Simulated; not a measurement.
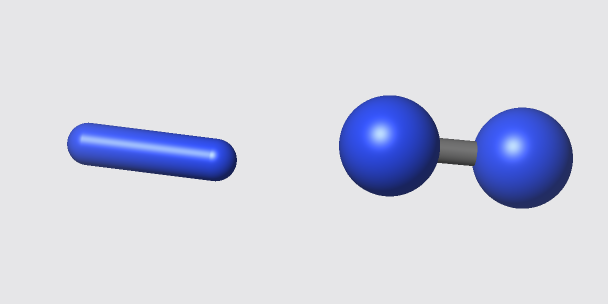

Two views of one molecule. Colours: nitrogen blue.

The computed structure is the end point of a PBE0-D4/def2-TZVP optimisation. No frequency run is at hand to confirm it as a minimum.

> What is the molecular formula?

N2, 2 atoms: 2 nitrogen.

> How many bonds of each kind are drawn?

1 N–N. Sticks follow a distance rule.

> What is the point group of this geometry?

D∞h.

The PBE0-D4/def2-TZVP relaxation behind this (2 atoms in its input) needed 0.9 s of wall time on 2 threads (processor not recorded). The program was a development build.
